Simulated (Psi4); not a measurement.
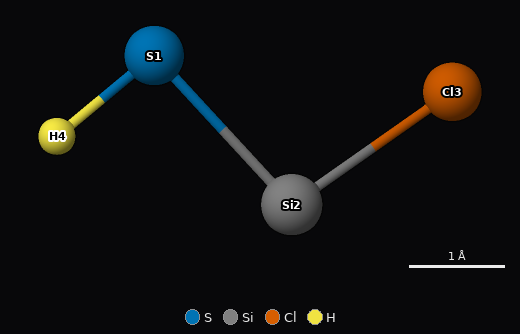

Fig. 1: The structure as given in the input (ball-and-stick view, seen on its broad side; atoms are numbered from 1 in the order of the input).

Property calculation, with input and output: SiHSCl

SiHSCl, SMILES S[Si]Cl, computed with PBE0/def2-TZVPP, RKS, dispersion D4 (Psi4 1.11).

The geometry was optimised with PBE0/def2-TZVP.

## Input file (clhssi.py)
```python
import psi4

psi4.set_memory('3300 MB')
psi4.set_num_threads(2)
psi4.core.set_output_file('clhssi.out', False)

geom = psi4.geometry("""
S     -0.14530104     1.74916830    -1.05994738
Si    -0.39192920    -1.76041217     0.91462744
Cl     3.39328672    -2.00182468     1.98855880
H     -2.61728958     1.72826792    -1.65736540
units au
symmetry c1
""")

options = {'basis': 'def2-TZVPP', 'scf_type': 'df', 'dft_radial_points': 99, 'dft_spherical_points': 590}
psi4.set_options(options)

energy_value, wavefunction = psi4.energy("PBE0-D4", molecule=geom, return_wfn=True)
psi4.oeprop(wavefunction, "DIPOLE", "MULLIKEN_CHARGES", "LOWDIN_CHARGES", "WIBERG_LOWDIN_INDICES", title="PBE0-D4")
print(f'total energy {energy_value:.8f} hartree = {energy_value * 27.211386:.5f} eV')
```

Hardware: 2 threads of Intel Xeon @ 2.50GHz (Skylake/Cascade Lake), 96 GiB of memory available, shared host.

Launch command:
```bash
python clhssi.py
```

## What the program printed
```
=> Loading Basis Set <=

    Name: DEF2-TZVPP
    Role: ORBITAL
    Keyword: BASIS

   => PBE0-D4(BJ,EEQ)ATM: Empirical Dispersion <=

        a1 =       0.400856
        a2 =       5.029288
       alp =      16.000000
        s6 =       1.000000
        s8 =       1.200655
        s9 =       1.000000
        ga =       3.000000
        gc =       2.000000
        wf =       6.000000

         ---------------------------------------------------------
                                   SCF
                              RKS Reference
                        2 Threads,   3147 MiB Core
         ---------------------------------------------------------

  ==> Geometry <==

    Molecular point group: c1
    Full point group: C1

    Geometry (in Bohr), charge = 0, multiplicity = 1:

       Center              X                  Y                   Z               Mass
    ------------   -----------------  -----------------  -----------------  -----------------
         S           -1.192059620467     2.391187331436    -1.680918113301    31.972071174400
         SI          -1.438687780467    -1.118393138564     0.293656706699    27.976926534650
         CL           2.346528139533    -1.359805648564     1.367588066699    34.968852682000
         H           -3.664048160467     2.370286951436    -2.278336133301     1.007825032230

  Running in c1 symmetry.

  Rotational constants: A =      0.43696  B =      0.09660  C =      0.07911 [cm^-1]
  Rotational constants: A =  13099.68543  B =   2896.14334  C =   2371.77875 [MHz]
  Nuclear repulsion =  172.603563573852142

  Charge       = 0
  Multiplicity = 1
  Electrons    = 48
  Nalpha       = 24
  Nbeta        = 24

  ==> Algorithm <==

  SCF Algorithm Type is DF.
  DIIS enabled.
  MOM disabled.
  Fractional occupation disabled.
  Guess Type is SAD.
  Energy threshold   = 1.00e-06
  Density threshold  = 1.00e-06
  Integral threshold = 1.00e-12

  ==> Primary Basis <==

  Basis Set: DEF2-TZVPP
    Blend: DEF2-TZVPP
    Number of shells: 48
    Number of basis functions: 140
    Number of Cartesian functions: 159
    Spherical Harmonics?: true
    Max angular momentum: 3

  ==> DFT Potential <==

   => LibXC <=

    Version 7.1.2

   => Composite Functional: PBE0-D4BJEEQATM <=

    PBE0-d4bjeeqatm Hyb-GGA Exchange-Correlation Functional

    Deriv               =              1
    GGA                 =           TRUE
    Meta                =          FALSE

    Exchange Hybrid     =           TRUE
    MP2 Hybrid          =          FALSE

   => Exchange Functionals <=

    0.7500   Perdew, Burke & Ernzerhof

   => Exact (HF) Exchange <=

    0.2500               HF

   => Correlation Functionals <=

    1.0000   Perdew, Burke & Ernzerhof

   => LibXC Density Thresholds  <==

    XC_HYB_GGA_XC_PBEH:  1.00E-15

   => Molecular Quadrature <=

    Radial Scheme          =       TREUTLER
    Pruning Scheme         =           NONE
    Nuclear Scheme         =       TREUTLER

    Blocking Scheme        =         OCTREE
    BS radius alpha        =              1
    Pruning alpha          =              1
    Radial Points          =             99
    Spherical Points       =            590
    Total Points           =         220891
    Total Blocks           =           1682
    Max Points             =            256
    Max Functions          =            132
    Weights Tolerance      =       1.00E-15

   => Loading Basis Set <=

    Name: (DEF2-TZVPP AUX)
    Role: JKFIT
    Keyword: DF_BASIS_SCF

  ==> Integral Setup <==

  DFHelper Memory: AOs need 0.061 GiB; user supplied 1.698 GiB.
  SCF_SUBTYPE=INCORE selected. In-core MEM_DF algorithm will be used.
  Using in-core AOs.

  ==> MemDFJK: Density-Fitted J/K Matrices <==

    J tasked:                   Yes
    K tasked:                   Yes
    wK tasked:                   No
    Memory [MiB]:              1739
    Algorithm:                 Core
    Schwarz Cutoff:           1E-12
    Mask sparsity (%):       5.1735
    Fitting Condition:        1E-10

   => Auxiliary Basis Set <=

  Basis Set: (DEF2-TZVPP AUX)
    Blend: DEF2-UNIVERSAL-JKFIT
    Number of shells: 120
    Number of basis functions: 402
    Number of Cartesian functions: 485
    Spherical Harmonics?: true
    Max angular momentum: 4

  Cached 100.0% of DFT collocation blocks in 0.607 [GiB].

  Minimum eigenvalue in the overlap matrix is 3.0020594991E-03.
  Reciprocal condition number of the overlap matrix is 6.3348615944E-04.
    Using symmetric orthogonalization.

  ==> Pre-Iterations <==

  SCF Guess: Superposition of Atomic Densities via on-the-fly atomic UHF (no occupation information).

   -------------------------
    Irrep   Nso     Nmo
   -------------------------
     A        140     140
   -------------------------
    Total     140     140
   -------------------------

  ==> Iterations <==

                           Total Energy        Delta E     RMS |[F,P]|

   @DF-RKS iter SAD: -1147.86846274446498   -1.14787e+03   0.00000e+00
   @DF-RKS iter   1: -1148.09206392533065   -2.23601e-01   3.70873e-03 DIIS/ADIIS
   @DF-RKS iter   2: -1148.10371753346726   -1.16536e-02   2.84211e-03 DIIS/ADIIS
   @DF-RKS iter   3: -1148.16030663756305   -5.65891e-02   6.13161e-04 DIIS/ADIIS
   @DF-RKS iter   4: -1148.16459248436149   -4.28585e-03   1.11478e-04 DIIS/ADIIS
   @DF-RKS iter   5: -1148.16469935662508   -1.06872e-04   3.77003e-05 DIIS
   @DF-RKS iter   6: -1148.16471249564938   -1.31390e-05   1.13247e-05 DIIS
   @DF-RKS iter   7: -1148.16471376262530   -1.26698e-06   1.51894e-06 DIIS
   @DF-RKS iter   8: -1148.16471378514302   -2.25177e-08   7.23114e-07 DIIS
  Energy and wave function converged.

  ==> Post-Iterations <==

   Electrons on quadrature grid:
      Ntotal   =   48.0000000751 ; deviation = 7.513e-08

    Orbital Energies [Eh]
    ---------------------

    Doubly Occupied:

       1A   -101.704019     2A    -89.040849     3A    -66.311311
       4A     -9.531163     5A     -8.021642     6A     -7.262093
       7A     -7.259085     8A     -7.257631     9A     -5.957035
      10A     -5.953407    11A     -5.952162    12A     -5.383731
      13A     -3.719145    14A     -3.716447    15A     -3.713469
      16A     -0.853916    17A     -0.769406    18A     -0.515577
      19A     -0.433694    20A     -0.387541    21A     -0.366675
      22A     -0.351644    23A     -0.306038    24A     -0.265874

    Virtual:

      25A     -0.091409    26A     -0.003967    27A      0.010011
      28A      0.026014    29A      0.132638    30A      0.157296
      31A      0.165690    32A      0.172991    33A      0.179602
      34A      0.187369    35A      0.215598    36A      0.220587
      37A      0.244662    38A      0.255387    39A      0.299306
      40A      0.315649    41A      0.355703    42A      0.359351
      43A      0.382030    44A      0.405300    45A      0.430655
      46A      0.441206    47A      0.463158    48A      0.487184
      49A      0.527127    50A      0.538972    51A      0.576116
      52A      0.592745    53A      0.613332    54A      0.680680
      55A      0.790698    56A      0.817357    57A      0.823481
      58A      0.915735    59A      0.930716    60A      0.951734
      61A      0.961513    62A      1.002816    63A      1.019842
      64A      1.073838    65A      1.095765    66A      1.131164
      67A      1.148713    68A      1.212174    69A      1.229619
      70A      1.243555    71A      1.260624    72A      1.268440
      73A      1.411428    74A      1.455267    75A      1.522689
      76A      1.524452    77A      1.546439    78A      1.567025
      79A      1.682787    80A      1.703820    81A      1.742884
      82A      1.756499    83A      1.789724    84A      1.802891
      85A      1.849895    86A      1.850500    87A      1.887798
      88A      1.898579    89A      1.909518    90A      1.963620
      91A      2.048159    92A      2.071437    93A      2.096080
      94A      2.104652    95A      2.168636    96A      2.213486
      97A      2.229559    98A      2.250325    99A      2.306392
     100A      2.366273   101A      2.413456   102A      2.421447
     103A      2.514527   104A      2.619243   105A      2.799747
     106A      3.280651   107A      3.296357   108A      3.602978
     109A      3.705050   110A      3.965107   111A      3.975773
     112A      4.006348   113A      4.338804   114A      4.343842
     115A      4.378222   116A      4.453025   117A      4.570334
     118A      4.857128   119A      6.018170   120A      6.181175
     121A      6.271943   122A      6.765063   123A      6.770094
     124A      6.775537   125A      6.848751   126A      7.235473
     127A      8.068584   128A      8.078026   129A      8.158855
     130A      8.177375   131A      8.188223   132A      8.874535
     133A      9.048550   134A      9.280012   135A     10.268373
     136A     10.752133   137A     10.779972   138A     11.258101
     139A     19.772930   140A     24.861234

    Final Occupation by Irrep:
              A
    DOCC [    24 ]
    NA   [    24 ]
    NB   [    24 ]

  @DF-RKS Final Energy: -1148.16471378514302

   => Energetics <=

    Nuclear Repulsion Energy =            172.6035635738521421
    One-Electron Energy =               -1931.4974578242531607
    Two-Electron Energy =                 667.2344514934183053
    DFT Exchange-Correlation Energy =     -56.5014761982492075
    Empirical Dispersion Energy =          -0.0037948299112683
    VV10 Nonlocal Energy =                  0.0000000000000000
    Total Energy =                      -1148.1647137851430216

Computation Completed

Properties will be evaluated at   0.000000,   0.000000,   0.000000 [a0]

Properties computed using the SCF density matrix

 Multipole Moments:

 ------------------------------------------------------------------------------------
     Multipole            Electronic (a.u.)      Nuclear  (a.u.)        Total (a.u.)
 ------------------------------------------------------------------------------------

 L = 1.  Multiply by 2.5417464519 to convert [e a0] to [Debye]
 Dipole X            :          2.3549811           -2.9876526           -0.6326715
 Dipole Y            :         -1.7942395            1.8550843            0.0608448
 Dipole Z            :          1.6214859           -1.8128349           -0.1913490
 Magnitude           :                                                    0.6637694

 ------------------------------------------------------------------------------------

	total time  =          9 seconds =       0.15 minutes

Properties will be evaluated at   0.000000,   0.000000,   0.000000 [a0]

Properties computed using the PBE0-D4 density matrix

 Multipole Moments:

 ------------------------------------------------------------------------------------
     Multipole            Electronic (a.u.)      Nuclear  (a.u.)        Total (a.u.)
 ------------------------------------------------------------------------------------

 L = 1.  Multiply by 2.5417464519 to convert [e a0] to [Debye]
 Dipole X            :          2.3549811           -2.9876526           -0.6326715
 Dipole Y            :         -1.7942395            1.8550843            0.0608448
 Dipole Z            :          1.6214859           -1.8128349           -0.1913490
 Magnitude           :                                                    0.6637694

 ------------------------------------------------------------------------------------
  Mulliken Charges: (a.u.)
   Center  Symbol    Alpha    Beta     Spin     Total
       1     S     8.09280  8.09280  0.00000 -0.18561
       2    SI     6.84759  6.84759  0.00000  0.30481
       3    CL     8.61703  8.61703  0.00000 -0.23406
       4     H     0.44257  0.44257  0.00000  0.11485

   Total alpha = 24.00000, Total beta = 24.00000, Total charge =  0.00000

  Lowdin Charges: (a.u.)
   Center  Symbol    Alpha    Beta     Spin     Total
       1     S     7.83896  7.83896  0.00000  0.32208
       2    SI     7.17123  7.17123  0.00000 -0.34246
       3    CL     8.41531  8.41531  0.00000  0.16938
       4     H     0.57450  0.57450  0.00000 -0.14899

  Total alpha = 24.00000, Total beta = 24.00000, Total charge =  0.00000

  Wiberg Bond Indices using Orthogonal Lowdin Orbitals:

  Irrep: 1 Size: 4 x 4

                 1                   2                   3                   4

    1     0.00000000000000     1.87612863775851     0.11730489743744     1.22071986963612
    2     1.87612863775851     0.00000000000000     1.94216143965996     0.17646054838656
    3     0.11730489743744     1.94216143965996     0.00000000000000     0.01936494082456
    4     1.22071986963612     0.17646054838656     0.01936494082456     0.00000000000000

  Atomic Valences:

 #  #
 Irrep: 1
      1:    3.214153404832064
      2:    3.994750625805026
      3:    2.078831277921970
      4:    1.416545358847237
```

## Standard output
```
total energy -1148.16471379 hartree = -31243.15322 eV
```

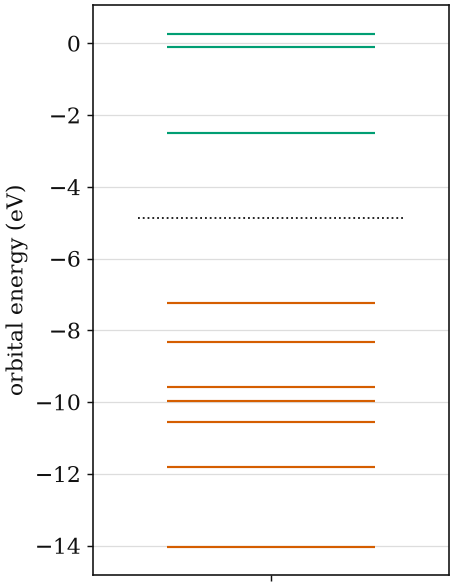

Fig. 2: Orbital energies near the frontier; the dotted line parts filled from empty levels, and levels within 0.02 eV of each other stand side by side. Highest filled −7.23 eV, lowest empty −2.49 eV, 4.74 eV apart.

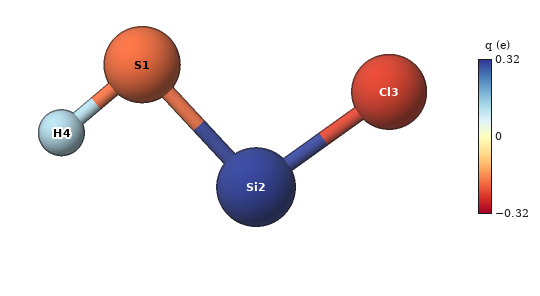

Fig. 3: Mulliken charges, as the colour of each atom (ball-and-stick view, seen on its broad side; atoms are numbered from 1 in the order of the input). By element: S −0.19, Si +0.30, Cl −0.23 and H +0.11 e.

## Summary

| quantity | value |
| --- | --- |
| outcome | converged |
| total energy | −1148.164714 hartree |
| dispersion energy | −0.003795 hartree |
| basis functions | 140 |
| HOMO | −7.23 eV |
| LUMO | −2.49 eV |
| dipole moment | 1.69 D |
| wall time | 10 s (CPU time 26 s) |
| peak memory | 0.92 GiB |
